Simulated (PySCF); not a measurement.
## Electronic structure of NH₃ (ammonia) in real space

```xyz
4

N    -0.9549   -0.4253    0.8997
H    -0.1956   -0.0620    1.5110
H    -0.8949   -0.0345   -0.0442
H    -1.7939   -0.1394    1.3964
```

Geometry: GFN2-xTB, MD frame at 250 fs, 300 K.

Theory: PBE0/def2-SVPD, SCF density, gas phase in PySCF.

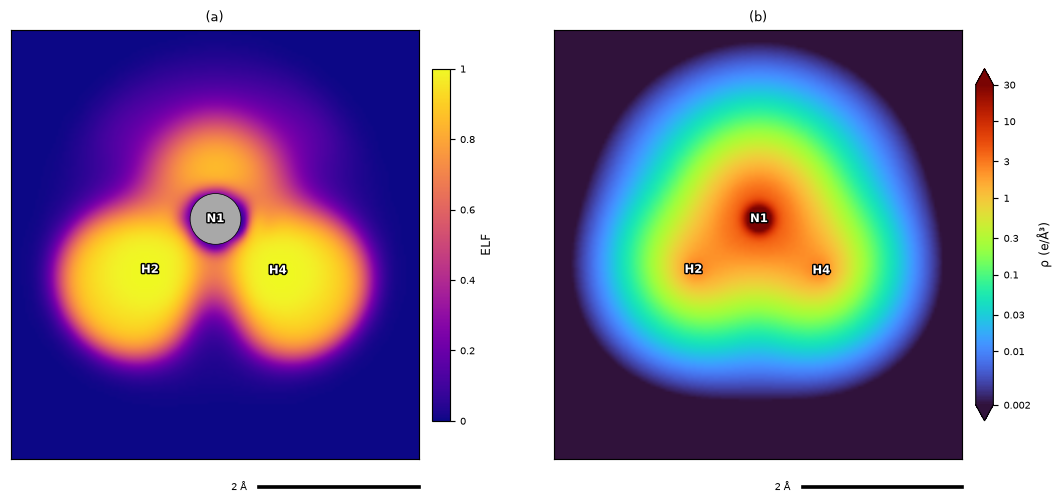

Figure 1. (a) electron localisation function; (b) total electron density on the plane of atoms H2, N1 and H4. Grey discs cover the atomic cores in the ELF map.

Interpret the plot.

Answer.
- The section cuts through N and H sites.
- N–H (1.02 Å): the density is about 2.8 e/Å³ at the midpoint; the ELF climbs to about 1 towards the hydrogen, as it does in any bond to H: a covalent bond by its length.

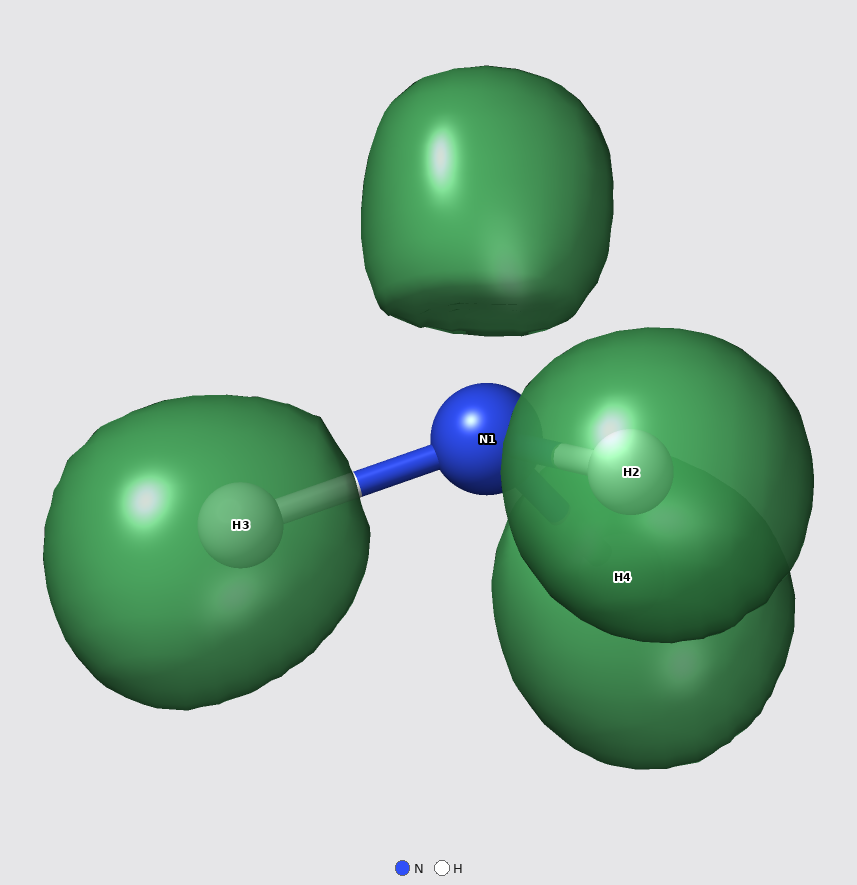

Figure 2. Isosurface of the ELF at 0.9 (green), seen from one side. Only the valence region is drawn (cores and ρ < 0.01 e/Å³ removed).

Where are the electrons localised?

Answer. The surface consists of three regions around hydrogen nuclei and one lobe on N, pointing away from the bonds (lone pairs).

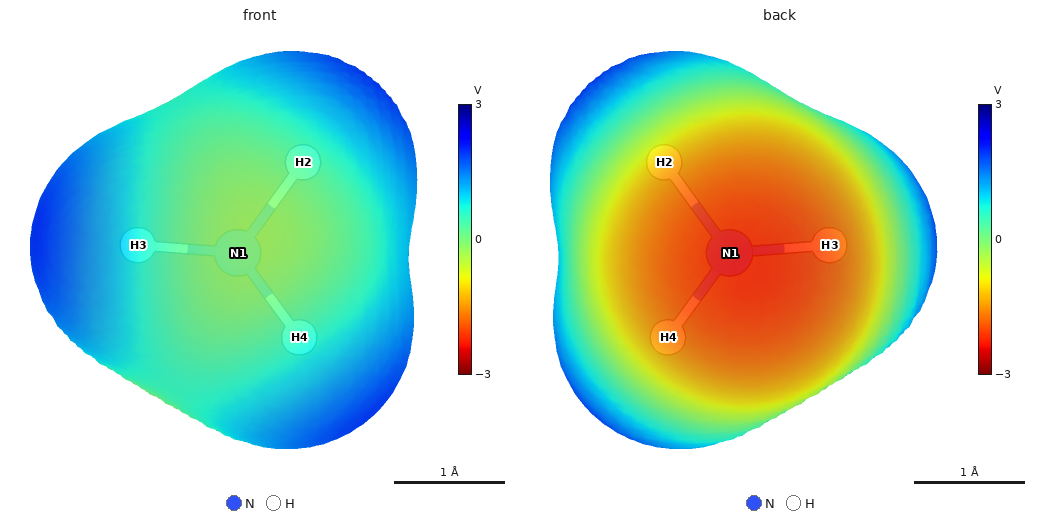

Figure 3. The molecular electrostatic potential painted on the density surface at 0.004 e/bohr³, seen from the front and from behind; the colour scale runs from red (negative) to blue (positive).

Describe the electrostatic potential map.

Answer. The most negative region (about −2.3 V) lies over N1, the most positive (about +2.0 V) over H3. N1 is a likely acceptor of a hydrogen bond.

The TDDFT PBE0/def2-SVPD run behind this (4 atoms in its input) took 1.3 s on one thread of Arm Neoverse N1, with a peak memory of 0.25 GiB. The host was shared with other jobs, which can slow a run.
